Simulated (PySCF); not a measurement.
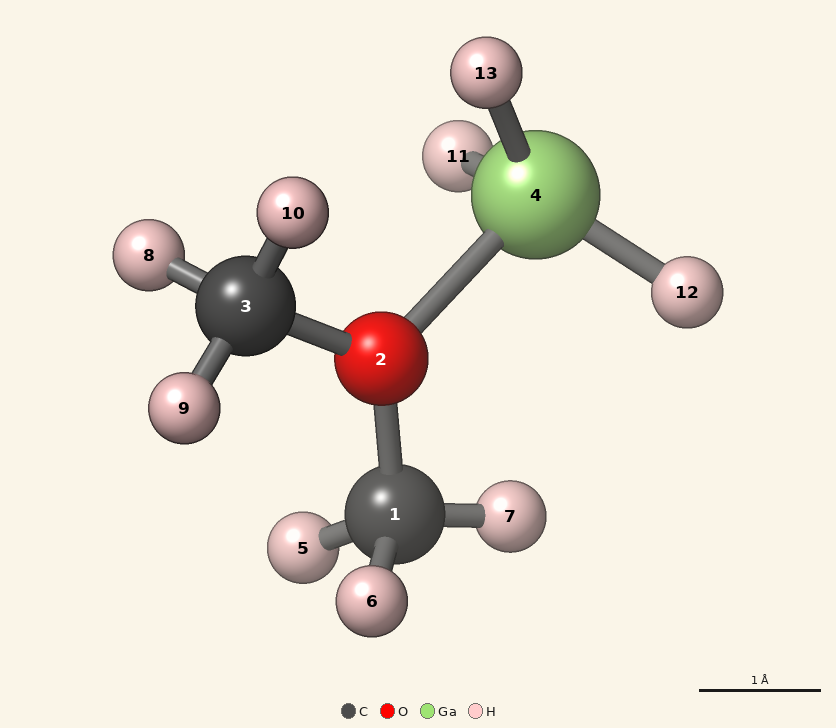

Orthographic view. Depth is shown by fading: the farther an atom, the more it takes the colour of the background. Geometry: a frame of a GFN2-xTB molecular-dynamics simulation, not a minimum.

Give the geometry as a Z-matrix, atoms in numerical order, with these reference atoms: 2 to 1; 3 to 2, 1; 4 to 2, 3, 1; 5 to 1, 2, 3; 6 to 1, 5, 2; 7 to 1, 5, 6; 8 to 3, 2, 1; 9 to 3, 8, 2; 10 to 3, 8, 9; 11 to 4, 2, 3; 12 to 4, 11, 2; 13 to 4, 12, 7.

```
C  
O    1   1.423
C    2   1.400   1   123.9
Ga   2   2.000   3   119.1   1   160.2
H    1   1.079   2   117.0   3    56.9
H    1   1.113   5   101.6   2   113.9
H    1   1.072   5   108.9   6   125.8
H    3   1.070   2   116.9   1   -85.2
H    3   1.073   8    99.5   2  -117.7
H    3   1.056   8   107.1   9  -127.7
H    4   1.589   2   101.7   3   -87.9
H    4   1.494  11   114.0   2   107.5
H    4   1.551  12   127.3   7   127.8
```

Time and hardware: the PBE0/pcSseg-1 NMR shielding run behind this (13 atoms in its input) took 33 s (wall time) on one thread (processor not recorded).
